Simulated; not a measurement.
# ClHSi: vertical and adiabatic energies of changing the electron count

Aim: vertical and adiabatic energies of changing the electron count, for ClHSi, run from a script. SMILES: [SiH]Cl.

Computed with the Python package of the program. Level of theory: B3LYP/cc-pVDZ.

**1. The system**

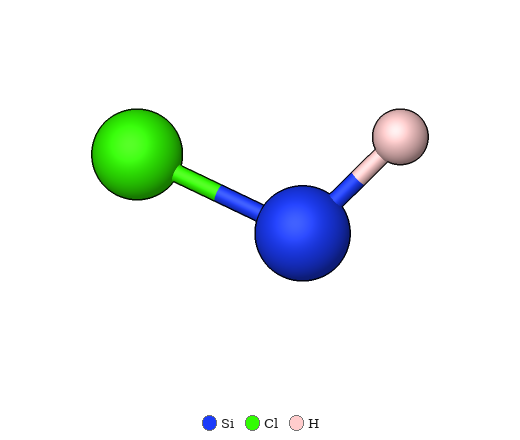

The structure that the script starts from, seen from a chosen angle (silicon blue, chlorine green, hydrogen pink).

The script holds or builds the structure itself.

**2. The code**

Input file clhsi_adiabatic.py:

```python
from dataclasses import dataclass
import itertools

import dft as az
from ase.data import atomic_numbers, covalent_radii
import numpy as np


@dataclass(frozen=True)
class Settings:
    basis: str = "cc-pVDZ"
    functional: str = "B3LYP"
    net_charge: int = 1


settings = Settings()

geometry_ang = [
    ("Si", [-0.4476, 0.4308, -0.2066]),
    ("Cl", [1.3, 0.4345, 0.7614]),
    ("H", [-0.8634, -0.9301, -0.5681]),
]
clhsi = az.Crystal.molecule()
for symbol, xyz in geometry_ang:
    clhsi = clhsi.atom(symbol, xyz)

base = clhsi.calculation()
base = base.basis(gaussian=settings.basis)
base = base.functional(settings.functional)
symbols = [site.symbol for site in clhsi.cartesian_sites]
start = np.array([site.position_ang for site in clhsi.cartesian_sites], dtype=float)
data = base.relax(force_tolerance=0.01).run(threads=1).report
end = np.array(data["positions_ang"])

minimum = az.Crystal.molecule()
for symbol, place in zip(symbols, end):
    minimum = minimum.atom(symbol, place.tolist())
ion = (
    minimum.calculation()
    .basis(gaussian=settings.basis)
    .functional(settings.functional)
    .charge(settings.net_charge)
    .spin("collinear", total=1)
)
vertical = ion.run(threads=1).report
settled = ion.relax(force_tolerance=0.01, max_steps=80).run(threads=1).report
print(f"vertical ionisation energy   {vertical['free_energy_ev'] - data['free_energy_ev']:.3f} eV")
print(f"adiabatic, no zero point     {settled['free_energy_ev'] - data['free_energy_ev']:.3f} eV")
print(f"relaxation energy of the ion {vertical['free_energy_ev'] - settled['free_energy_ev']:.3f} eV")
ionised = np.array(settled["positions_ang"])
radius = [covalent_radii[atomic_numbers[s]] for s in symbols]
span = lambda where, i, j: np.linalg.norm(where[i] - where[j])
bonded = [(i, j) for i, j in itertools.combinations(range(len(symbols)), 2) if min(span(end, i, j), span(ionised, i, j)) < 1.2 * (radius[i] + radius[j])]
print("pair        before    after (A)")
for i, j in bonded:
    print(f"{symbols[i]}{i}-{symbols[j]}{j}".ljust(10), f"{span(end, i, j):8.4f} {span(ionised, i, j):8.4f}")
```

**3. The input behind the calls**

The engine receives this input (first run):

```yaml
crystal:
  periodic: [false, false, false]
  atoms:
    - { symbol: Si, position_ang: [-0.4476, 0.4308, -0.2066] }
    - { symbol: Cl, position_ang: [1.3, 0.4345, 0.7614] }
    - { symbol: H, position_ang: [-0.8634, -0.9301, -0.5681] }
basis:
  gaussian:
    orbitals: cc-pVDZ
hamiltonian:
  xc: b3lyp
relax:
  f_tol: 0.01
```

**4. The run**

The run is started by

```console
$ python clhsi_adiabatic.py
```

Output:

```text
vertical ionisation energy   9.474 eV
adiabatic, no zero point     9.171 eV
relaxation energy of the ion 0.303 eV
pair        before    after (A)
Si0-Cl1      2.1282   1.9975
Si0-H2       1.5439   1.5244
```

It took 16 s on 1 thread of Arm Neoverse V1, shared host; peak memory 0.19 GiB.

**5. Inputs of later runs**

The engine's inputs for the other runs:

Run 2, against run 1:

```diff
@@ -4,3 +4,3 @@
-    - { symbol: Si, position_ang: [-0.4476, 0.4308, -0.2066] }
-    - { symbol: Cl, position_ang: [1.3, 0.4345, 0.7614] }
-    - { symbol: H, position_ang: [-0.8634, -0.9301, -0.5681] }
+    - { symbol: Si, position_ang: [-0.5613307018048886, 0.5545258803581542, -0.2576379086305904] }
+    - { symbol: Cl, position_ang: [1.2996034776548737, 0.33806207078485406, 0.7518780546008987] }
+    - { symbol: H, position_ang: [-0.749272775849985, -0.9573879511430082, -0.5075401459703086] }
@@ -12,2 +12,4 @@
-relax:
-  f_tol: 0.01
+magnetization:
+  spin_polarized: true
+  initial_magnetization: 1.0
+total_charge: 1.0
```

Run 3, against run 1:

```diff
@@ -4,3 +4,3 @@
-    - { symbol: Si, position_ang: [-0.4476, 0.4308, -0.2066] }
-    - { symbol: Cl, position_ang: [1.3, 0.4345, 0.7614] }
-    - { symbol: H, position_ang: [-0.8634, -0.9301, -0.5681] }
+    - { symbol: Si, position_ang: [-0.5613307018048886, 0.5545258803581542, -0.2576379086305904] }
+    - { symbol: Cl, position_ang: [1.2996034776548737, 0.33806207078485406, 0.7518780546008987] }
+    - { symbol: H, position_ang: [-0.749272775849985, -0.9573879511430082, -0.5075401459703086] }
@@ -11,0 +12,4 @@
+magnetization:
+  spin_polarized: true
+  initial_magnetization: 1.0
+total_charge: 1.0
@@ -13,0 +18 @@
+  max_steps: 80
```

**6. Run by run**

From the records of these 3 runs:

```
run   kind of run            system  unpaired or total moment  energy (eV)  <S²>  SCF cycles in all  CPU time (s)
  1    relaxation             ClHSi                   not set  -20417.2144  0.00                 54           5.5
  2  single point  ClHSi, charge +1                         1  -20407.7406  0.76                 21           1.4
  3    relaxation  ClHSi, charge +1                         1  -20408.0436  0.75                 61           8.4
```

Totals carry meaning only in balanced differences at one level of theory.

**7. Path of the relaxation of run 1**

The steps of the relaxation:

| step | E - E(step 1) (eV) | largest force component (eV/Å) |
| --- | --- | --- |
| 1 | 0.0000 | 2.4894 |
| 2 | -0.3908 | 0.3969 |
| 3 | -0.3983 | 0.0514 |
| 4 | -0.3991 | 0.0318 |
| 5 | -0.3991 | 0.0057 |

Step 1 is the start.

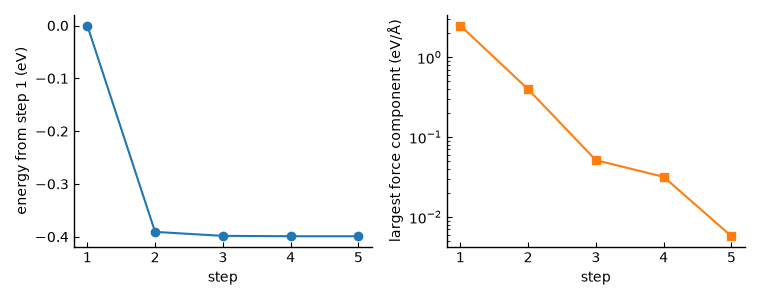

Energy and largest force along the relaxation.

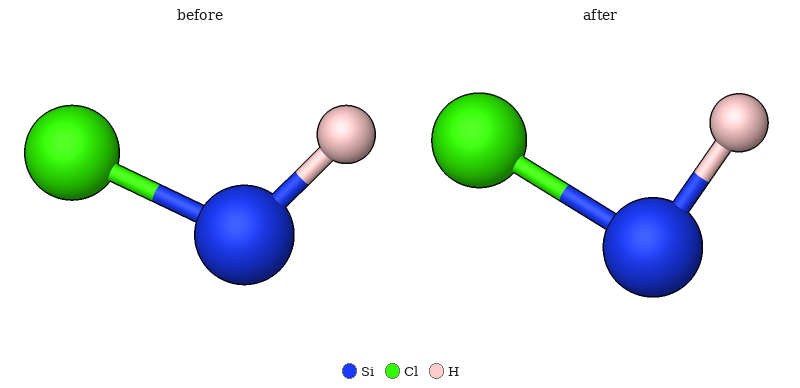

The structure before (left) and after (right) the relaxation, drawn at the same scale.

Before: Bond lengths: Si1–Cl2 1.998 Å, Si1–H3 1.468 Å. Angles: Cl2–Si1–H3 111.6°.

After: Bond lengths: Si1–Cl2 2.128 Å, Si1–H3 1.544 Å. Angles: Cl2–Si1–H3 94.8°.

**8. How the relaxation of run 3 went**

Step by step:

```csv
step,energy from step 1 (eV),largest force component (eV/Å)
1,0.0000,2.0648
2,-0.2637,0.7965
3,-0.2846,0.8664
4,-0.3015,0.1954
5,-0.3030,0.0023
```

Step 1 is the start.

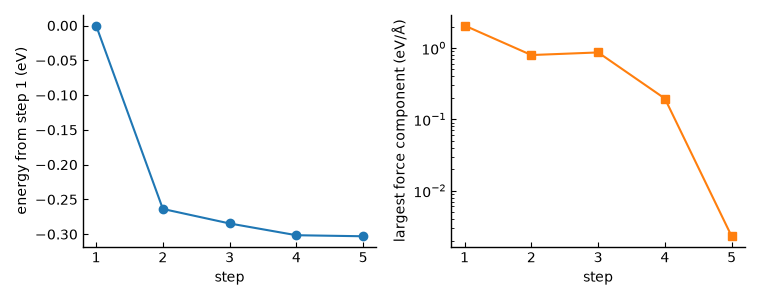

Energy and largest force along the relaxation.

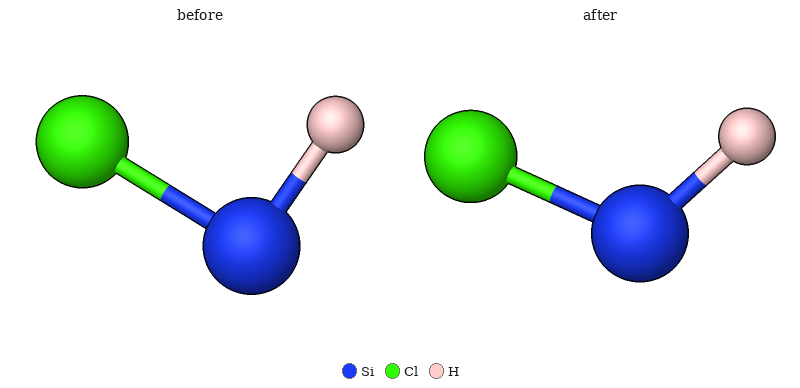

Before and after, at one scale.

Before: Bond lengths: Si1–Cl2 2.128 Å, Si1–H3 1.544 Å. Angles: Cl2–Si1–H3 94.8°.

After: Bond lengths: Si1–Cl2 1.997 Å, Si1–H3 1.524 Å. Angles: Cl2–Si1–H3 115.1°.

**9. What came out**

```
                                  quantity     value
                vertical ionisation energy  9.474 eV
adiabatic ionisation energy, no zero point  9.171 eV
                             runs compared         3
```

The ionisation energy is a difference of two total energies at the neutral geometry; letting the ion relax lowers it by 0.30 eV. In CPU time, run 3 cost about 6.1 times as much as run 2. Run 1: The relaxation took 4 moves; the largest shift is 0.176 Å, of atom 1 (Si). Run 3: The relaxation took 4 moves; the largest shift is 0.197 Å, of atom 1 (Si). The energies are electronic: no zero-point or thermal terms, and the basis set is short of its limit. The product may relax into another structure. The relaxation finds the nearest minimum, so the adiabatic value is an upper bound. b3lyp holds the VWN-RPA fit, as in Gaussian; the form of ORCA and Turbomole is b3lyp5.
